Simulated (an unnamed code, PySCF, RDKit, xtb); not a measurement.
# Solving C2F2N+, step by step, part 2 of 2

Only the formula C2F2N+ is given (charge +1). Aim: find the structure of lowest free energy at 400 K, then its properties.

xtb, the unnamed code and PySCF; isolated molecules. Earlier steps stand in the parts before.

## Step 12: Density, orbitals and dipole (PBE0/def2-TZVPD)

The input, input.yaml:

```yaml
basis:
  gaussian:
    orbitals: def2-TZVPD
crystal:
  periodic: [false, false, false]
  atoms:
    - {symbol: C, position_ang: [-2.413837, 1.591003, -1.497188]}
    - {symbol: C, position_ang: [-1.045174, 1.482742, -1.822737]}
    - {symbol: F, position_ang: [-0.452414, 2.389406, -2.434229]}
    - {symbol: F, position_ang: [-0.383746, 0.476874, -1.509575]}
    - {symbol: N, position_ang: [-3.544303, 1.680374, -1.228239]}
total_charge: 1
hamiltonian:
  xc: {name: PBE0}
output: {forces: true, orbitals: {seedname: orbitals}}
```

Launch:

```console
$ dft run input.yaml --threads 1 --pin off --max-ram 2610MiB --events-out events.jsonl --progress --plain --runs-dir runs
```

The program printed (excerpt; [...] marks lines left out):

```text
Warning: RAYON_NUM_THREADS=1 ignored (pool sized by the plan → 1); use --threads N
Functional definition: PBE0
  name "PBE0"
[...]
921 factors; their error is unknown
[...]
mean field -8979.82543246 eV, -330.0024978986 hartree, gradient 1.3e-5 eV, S^2 0.000000; 0 other end points of the search recorded, 0 dependent functions left out
[...]
reference -8979.82546075 eV, -330.0024989382 hartree; 18, 18 occupied and 173, 173 virtual orbitals, 921 factors
Total energy: -8979.82546075 eV, -330.0024989382 hartree
Atom 0 at    -2.413837     1.591003    -1.497188 Å, force    -0.678049     0.053445     0.161470 eV/Å
Atom 1 at    -1.045174     1.482742    -1.822737 Å, force     0.030666    -0.002389    -0.007404 eV/Å
Atom 2 at    -0.452414     2.389406    -2.434229 Å, force    -0.193528    -0.297820     0.200559 eV/Å
Atom 3 at    -0.383746     0.476874    -1.509575 Å, force    -0.216183     0.330281    -0.103081 eV/Å
Atom 4 at    -3.544303     1.680374    -1.228239 Å, force     1.057094    -0.083518    -0.251543 eV/Å
Dipole moment:     0.225876    -0.017857    -0.053738 e Å
```

It took 15 s on 1 thread of AMD EPYC (Zen 3), shared host.

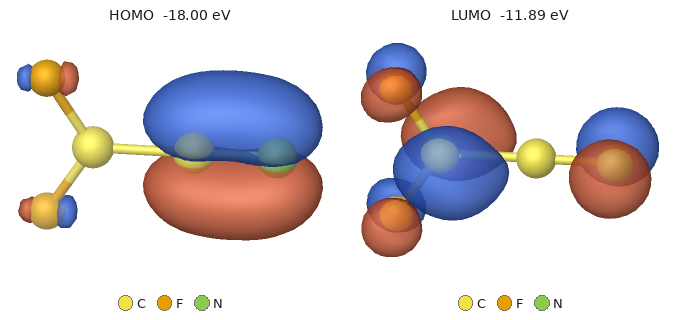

Frontier orbitals of this run, surfaces at ±0.2 Å^-3/2.

## Step 13: Frequencies after a tight-binding relaxation (GFN2-xTB)

The input, start.xyz:

```xyz
5
c004a
C     -2.413837     1.591003    -1.497188
C     -1.045174     1.482742    -1.822737
F     -0.452414     2.389406    -2.434229
F     -0.383746     0.476874    -1.509575
N     -3.544303     1.680374    -1.228239
```

Launch:

```console
$ xtb start.xyz --gfn 2 --ohess tight --chrg 1
```

The program printed (excerpt; [...] marks lines left out):

```text
* xtb version 6.7.1
[...]
          :  # basis functions                  20          :
[...]
          :  # electrons                        26          :
[...]
          :  Hamiltonian                  GFN2-xTB          :
[...]
          :  net charge                          1          :
          :  unpaired electrons                  0          :
[...]
   *** convergence criteria satisfied after 10 iterations ***
[...]
   *** GEOMETRY OPTIMIZATION CONVERGED AFTER 9 ITERATIONS ***
[...]
   *** convergence criteria satisfied after 3 iterations ***
[...]
         ::                     SUMMARY                     ::
         :::::::::::::::::::::::::::::::::::::::::::::::::::::
         :: total energy             -15.994687660411 Eh    ::
         :: gradient norm              0.000005753695 Eh/a0 ::
         :: HOMO-LUMO gap              1.316196846496 eV    ::
         ::.................................................::
         :: SCC energy               -16.167153397470 Eh    ::
         :: -> isotropic ES            0.183338889279 Eh    ::
         :: -> anisotropic ES          0.000999522129 Eh    ::
         :: -> anisotropic XC          0.015961587846 Eh    ::
         :: -> dispersion             -0.001678030360 Eh    ::
         :: repulsion energy           0.172465737059 Eh    ::
         :: add. restraining           0.000000000000 Eh    ::
         :: total charge               1.000000000000 e     ::
         :::::::::::::::::::::::::::::::::::::::::::::::::::::
[...]
        13        2.0000           -0.7462184             -20.3056 (HOMO)
        14                         -0.6978491             -18.9894 (LUMO)
[...]
     #   Z          covCN         q      C6AA      α(0)
     1   6 C        1.895     0.142    27.646     8.492
     2   6 C        2.550     0.479    19.104     7.144
     3   9 F        0.792     0.100     8.552     3.454
     4   9 F        0.792     0.100     8.552     3.454
     5   7 N        0.911     0.178    18.275     6.183
[...]
          | TOTAL ENERGY              -15.994687660411 Eh   |
          | TOTAL ENTHALPY            -15.970674668301 Eh   |
          | TOTAL FREE ENERGY         -16.003246777309 Eh   |
          | GRADIENT NORM               0.000005684531 Eh/α |
[...]
```

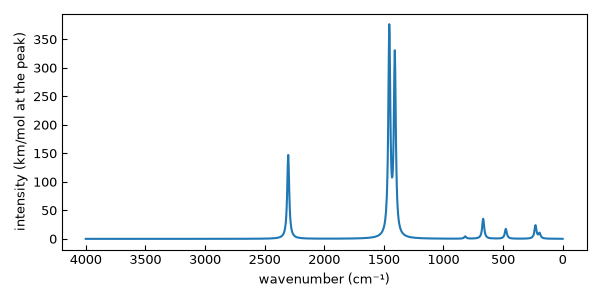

Harmonic infrared spectrum, unscaled, lines broadened by 10 cm⁻¹.

## Step 14: Electronic excitations (TD-PBE0/def2-SVPD)

An in-house driver calls PySCF's response routines at TD-PBE0/def2-SVPD; it has no typed input.

The program printed:

```text
coarse grid: 5408 points
cycle   1  E = -329.3910659997  dE =  1.495e+00  |g| = 8.880e-01  |ddm| = 2.920e+00
cycle   2  E = -328.7636220541  dE =  6.274e-01  |g| = 1.868e+00  |ddm| = 2.375e+00
cycle   3  E = -329.5574266433  dE = -7.938e-01  |g| = 3.516e-01  |ddm| = 1.910e+00
cycle   4  E = -329.5813035337  dE = -2.388e-02  |g| = 1.483e-01  |ddm| = 4.073e-01
cycle   5  E = -329.5856910863  dE = -4.388e-03  |g| = 2.515e-02  |ddm| = 1.288e-01
cycle   6  E = -329.5858234016  dE = -1.323e-04  |g| = 5.974e-03  |ddm| = 3.675e-02
cycle   7  E = -329.5858299718  dE = -6.570e-06  |g| = 1.842e-03  |ddm| = 5.667e-03
final grid: 56616 points
cycle   8  E = -329.6251817995  dE = -8.832e-06  |g| = 2.795e-03  |ddm| = 2.132e-02
cycle   9  E = -329.6251754366  dE =  6.363e-06  |g| = 6.020e-03  |ddm| = 6.571e-03
cycle  10  E = -329.6251833263  dE = -7.890e-06  |g| = 1.134e-03  |ddm| = 5.180e-03
cycle  11  E = -329.6251835937  dE = -2.673e-07  |g| = 3.519e-04  |ddm| = 1.257e-03
cycle  12  E = -329.6251836148  dE = -2.111e-08  |g| = 3.377e-05  |ddm| = 2.482e-04
cycle  13  E = -329.6251836150  dE = -2.434e-10  |g| = 2.226e-05  |ddm| = 6.255e-05
converged SCF energy = -329.6251836150

Static polarisability (au): isotropic 27.224, principal 16.924 22.637 42.112

Singlet excitations
state   eV       nm        f      main configurations
  1   4.0214    308.3   0.00000   H->L 0.99
  2   4.7876    259.0   0.00448   H-2->L 1.00
  3   5.6344    220.0   0.12991   H-1->L 0.86, H->L+1 0.13
  4   7.7477    160.0   0.00000   H-3->L 0.98
  5   7.8239    158.5   0.00000   H-1->L+1 0.98
  6   8.1208    152.7   0.00076   H-4->L 0.99
  7   8.5220    145.5   0.02356   H-2->L+1 0.99
  8   9.4933    130.6   0.07622   H-5->L 0.94

Triplet excitations (Tamm-Dancoff, eV): 3.4863 3.6346 3.7403
```

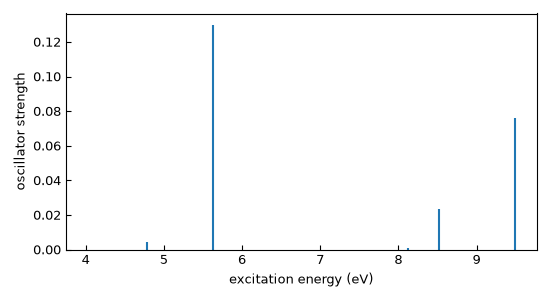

Vertical excitations as sticks.

The roots found:

| excited state | energy (eV) | strength |
| --- | --- | --- |
| 1 | 4.021 | 0.0000 |
| 2 | 4.788 | 0.0045 |
| 3 | 5.634 | 0.1299 |
| 4 | 7.748 | 0.0000 |
| 5 | 7.824 | 0.0000 |
| 6 | 8.121 | 0.0008 |
| 7 | 8.522 | 0.0236 |
| 8 | 9.493 | 0.0762 |

## Step 15: NMR shieldings (GIAO PBE0/pcSseg-1)

An in-house driver calls PySCF's response routines at GIAO PBE0/pcSseg-1; it has no typed input.

The program printed:

```text
coarse grid: 5408 points
cycle   1  E = -329.5967883528  dE =  1.516e+00  |g| = 9.118e-01  |ddm| = 2.251e+00
cycle   2  E = -328.9461683665  dE =  6.506e-01  |g| = 1.940e+00  |ddm| = 1.747e+00
cycle   3  E = -329.7665029510  dE = -8.203e-01  |g| = 3.465e-01  |ddm| = 1.405e+00
cycle   4  E = -329.7871464375  dE = -2.064e-02  |g| = 1.612e-01  |ddm| = 2.694e-01
cycle   5  E = -329.7922572710  dE = -5.111e-03  |g| = 2.504e-02  |ddm| = 9.694e-02
cycle   6  E = -329.7923781122  dE = -1.208e-04  |g| = 6.363e-03  |ddm| = 1.850e-02
cycle   7  E = -329.7923854260  dE = -7.314e-06  |g| = 1.732e-03  |ddm| = 4.126e-03
final grid: 56616 points
cycle   8  E = -329.8309974914  dE = -1.390e-05  |g| = 2.503e-03  |ddm| = 1.387e-02
cycle   9  E = -329.8309955937  dE =  1.898e-06  |g| = 3.803e-03  |ddm| = 3.238e-03
cycle  10  E = -329.8309982734  dE = -2.680e-06  |g| = 1.648e-03  |ddm| = 2.827e-03
cycle  11  E = -329.8309988430  dE = -5.696e-07  |g| = 3.262e-04  |ddm| = 1.029e-03
cycle  12  E = -329.8309988608  dE = -1.783e-08  |g| = 5.488e-05  |ddm| = 1.683e-04
cycle  13  E = -329.8309988612  dE = -3.935e-10  |g| = 2.848e-05  |ddm| = 4.522e-05
converged SCF energy = -329.8309988612

GIAO shielding tensors (ppm)
atom      isotropic    diamagn.    paramagn.     s11        s22        s33       span
  0 C       72.878     260.112    -187.233    -31.373    -28.861    278.870    310.243
  1 C       23.679     245.758    -222.079      0.618      1.880     68.540     67.922
  2 F       46.962     462.164    -415.202   -236.876     92.281    285.480    522.356
  3 F       46.957     470.848    -423.891   -236.886     92.284    285.473    522.359
  4 N     -233.094     327.906    -561.000   -530.177   -299.572    130.468    660.645
```

Isotropic shieldings, averaged over atoms that the bond graph makes equivalent (absolute, not shifts):

| atoms | shielding (ppm) |
| --- | --- |
| C1 | 72.9 |
| C2 | 23.7 |
| F3, F4 | 47.0 |
| N5 | -233.1 |

## Step 16: One electron fewer at the same geometry (PBE0/def2-TZVPD)

Edit input.yaml of step 12 so:

```diff
@@ -1,4 +1 @@
-basis:
-  gaussian:
-    orbitals: def2-TZVPD
 crystal:
@@ -11,5 +8,10 @@
     - {symbol: N, position_ang: [-3.544303, 1.680374, -1.228239]}
-total_charge: 1
+basis:
+  gaussian:
+    orbitals: def2-TZVPD
+total_charge: 2
+magnetization:
+  spin_polarized: true
+  initial_magnetization: 1
 hamiltonian:
-  xc: {name: PBE0}
-output: {forces: true, orbitals: {seedname: orbitals}}
+  xc: pbe0
```

Launch:

```console
$ dft run input.yaml --threads 1 --pin off --max-ram 2610MiB --events-out events.jsonl --progress --plain --runs-dir runs
```

The program printed:

```text
Warning: RAYON_NUM_THREADS=1 ignored (pool sized by the plan → 1); use --threads N
Functional definition: PBE0
  name "PBE0"
  parameter a = 0.25
  parameter kappa = 0.804
  parameter beta = 0.06672455060314922
  exchange = (1 - a)*pbe_x(kappa = kappa, mu = beta*pi^2/3) + a*exact_x
  correlation = pbe_c(beta = beta)
921 factors; their error is unknown
mean field evaluation 1: about -8947.2238 eV, gradient 6.4e1 eV
mean field evaluation 2: about -8889.2885 eV, gradient 1.3e2 eV
mean field evaluation 4: about -8957.4403 eV, gradient 1.9e1 eV
mean field evaluation 8: about -8958.8392 eV, gradient 3.4e-1 eV
mean field evaluation 16: about -8958.8763 eV, gradient 1.1e-3 eV
mean field evaluation 32: about -8958.8763 eV, gradient 2.3e-5 eV
mean field evaluation 64: about -8958.2950 eV, gradient 1.0e1 eV
mean field -8958.96879166 eV, -329.2360304864 hartree, gradient 2.6e-6 eV, S^2 0.764066; 8 other end points of the search recorded, 0 dependent functions left out
reference -8958.96881405 eV, -329.2360313092 hartree; 18, 17 occupied and 173, 174 virtual orbitals, 921 factors
Total energy: -8958.96881405 eV, -329.2360313092 hartree
```

It took 2.8 min on 1 thread of AMD EPYC (Zen 3), shared host; peak memory 0.57 GiB.

Difference from the parent: 20.86 eV.

## Step 17: One electron more at the same geometry (PBE0/def2-TZVPD)

The input, input.yaml:

```yaml
crystal:
  periodic: [false, false, false]
  atoms:
    - {symbol: C, position_ang: [-2.413837, 1.591003, -1.497188]}
    - {symbol: C, position_ang: [-1.045174, 1.482742, -1.822737]}
    - {symbol: F, position_ang: [-0.452414, 2.389406, -2.434229]}
    - {symbol: F, position_ang: [-0.383746, 0.476874, -1.509575]}
    - {symbol: "N", position_ang: [-3.544303, 1.680374, -1.228239]}
basis:
  gaussian: {orbitals: def2-TZVPD}
hamiltonian: {xc: {name: PBE0}}
scf: {lower_state_search: "off"}
magnetization: {spin_polarized: true, initial_magnetization: 1}
```

Launch:

```console
$ dft run input.yaml --threads 1 --pin off --max-ram 2610MiB --events-out events.jsonl --progress --plain --runs-dir runs
```

The program printed (excerpt; [...] marks lines left out):

```text
Warning: RAYON_NUM_THREADS=1 ignored (pool sized by the plan → 1); use --threads N
Functional definition: PBE0
  name "PBE0"
[...]
921 factors; their error is unknown
[...]
mean field -8989.14522803 eV, -330.3449940687 hartree, gradient 3.8e-6 eV, S^2 0.766712; 0 other end points of the search recorded, 0 dependent functions left out
reference -8989.14526639 eV, -330.3449954784 hartree; 19, 18 occupied and 172, 173 virtual orbitals, 921 factors
Total energy: -8989.14526639 eV, -330.3449954784 hartree
Checks for a lower state left out: stability, starts, cluster_reference, orbital_swaps, neighbouring_geometries, increment
```

It took 14 s on 1 thread of AMD EPYC (Zen 3), shared host; peak memory 0.43 GiB.

Parent less the species with the added electron: 9.32 eV.

## Step 18: The triplet at the same geometry (PBE0/def2-TZVPD)

Edit input.yaml of step 17 so:

```diff
@@ -9,5 +9,9 @@
 basis:
-  gaussian: {orbitals: def2-TZVPD}
-hamiltonian: {xc: {name: PBE0}}
-scf: {lower_state_search: "off"}
-magnetization: {spin_polarized: true, initial_magnetization: 1}
+  gaussian:
+    orbitals: def2-TZVPD
+total_charge: 1
+magnetization:
+  spin_polarized: true
+  initial_magnetization: 2
+hamiltonian:
+  xc: pbe0
```

Launch:

```console
$ dft run input.yaml --threads 1 --pin off --max-ram 2610MiB --events-out events.jsonl --progress --plain --runs-dir runs
```

The program printed:

```text
Warning: RAYON_NUM_THREADS=1 ignored (pool sized by the plan → 1); use --threads N
Functional definition: PBE0
  name "PBE0"
  parameter a = 0.25
  parameter kappa = 0.804
  parameter beta = 0.06672455060314922
  exchange = (1 - a)*pbe_x(kappa = kappa, mu = beta*pi^2/3) + a*exact_x
  correlation = pbe_c(beta = beta)
921 factors; their error is unknown
mean field evaluation 1: about -8971.7408 eV, gradient 4.0e1 eV
mean field evaluation 2: about -8966.1055 eV, gradient 5.8e1 eV
mean field evaluation 4: about -8975.8846 eV, gradient 2.4e0 eV
mean field evaluation 8: about -8975.9143 eV, gradient 2.1e-1 eV
mean field evaluation 16: about -8975.9401 eV, gradient 3.4e-3 eV
mean field evaluation 32: about -8976.1451 eV, gradient 2.7e-5 eV
mean field -8976.14509531 eV, -329.8672480030 hartree, gradient 6.5e-6 eV, S^2 2.005049; 4 other end points of the search recorded, 0 dependent functions left out
reference -8976.14512706 eV, -329.8672491697 hartree; 19, 17 occupied and 172, 174 virtual orbitals, 921 factors
Total energy: -8976.14512706 eV, -329.8672491697 hartree
```

It took 63 s on 1 thread of AMD EPYC (Zen 3), shared host; peak memory 0.58 GiB.

It lies 3.68 eV above the singlet.

## Step 19: Stability of the closed-shell solution (PBE0/def2-SVP)

Edit start.xyz of step 13 so:

```diff
@@ -1,3 +1,3 @@
 5
-c004a
+C2F2N
 C     -2.413837     1.591003    -1.497188
```

The input, job.py:

```python
# N#C[C+](F)F
from pyscf import gto, dft

mol = gto.M(
    atom='start.xyz',
    max_memory=1860,
    verbose=3,
    charge=1,
    basis='def2-svp',
)

mf = dft.RKS(mol)
mf.xc = 'pbe0'
mf = mf.density_fit(auxbasis='def2-universal-jkfit')
mf.grids.level = 3
mf.max_cycle = 100
mf.kernel()
if not mf.converged:
    mf = mf.newton().run(mf.mo_coeff, mf.mo_occ)

energy = mf.e_tot
print('Final energy', energy)
mo_i, mo_e, stable_i, stable_e = mf.stability(internal=True, external=True, return_status=True)
print('stable: internal', stable_i, 'external', stable_e)
```

Launch:

```console
$ OMP_NUM_THREADS=1 python job.py
```

The program printed:

```text
converged SCF energy = -329.611554481892
Final energy -329.6115544818922
<class 'pyscf.df.df_jk.DFRKS'> wavefunction is stable in the internal stability analysis
<class 'pyscf.df.df_jk.DFRKS'> wavefunction is stable in the real -> complex stability analysis
<class 'pyscf.df.df_jk.DFRKS'> wavefunction is stable in the RHF/RKS -> UHF/UKS stability analysis
stable: internal True external True
```

## Step 20: What came out

What follows sums up all 2 parts.

| quantity | value |
| --- | --- |
| lowest structure found | N#C[C+](F)F, singlet, C2v |
| next finalist | [C+]#[N+][C-](F)F, singlet, 7.0 kcal/mol higher in G |
| share at equilibrium, among the finalists | 100.0 % |
| funnel | 5 starts, 5 minima at GFN2-xTB, 8 screening runs, 3 relaxed, 3 ranked |
| harmonic wavenumbers, lowest and highest (B3LYP-D3(BJ)/def2-SVP) | 181 and 2353 cm⁻¹ |
| rotational constants, same geometry | 0.3928, 0.1381, 0.1022 cm⁻¹ |
| HOMO energy (PBE0/def2-TZVPD) | -18.00 eV |
| LUMO energy (PBE0/def2-TZVPD) | -11.89 eV |
| HOMO–LUMO gap (PBE0/def2-TZVPD) | 6.11 eV |
| lowest excitation (TD-PBE0/def2-SVPD) | 4.02 eV (f = 0.000) |
| strongest of the states computed, same level | 5.63 eV (f = 0.130) |
| lowest triplet excitation, same level, Tamm-Dancoff | 3.49 eV |
| vertical ionisation energy | 20.86 eV |
| vertical recombination energy (electron added) | 9.32 eV |
| vertical triplet less singlet | +3.68 eV |

The search ends on `N#C[C+](F)F`. Among the finalists first place is clear (7.0 kcal/mol); structures outside the list aren't covered. GFN2-xTB, HF/STO-3G, r2SCAN-D4/def2-SVP, B3LYP-D3(BJ)/def2-SVP and MP2/def2-TZVPP already put its bonding pattern lowest among the structures in one piece; HF/def2-TZVPP favours the singlet [C+]#[N+][C-](F)F. The search is not exhaustive (a finite list of starts, one conformer a finalist), so a lower isomer can't be ruled out.
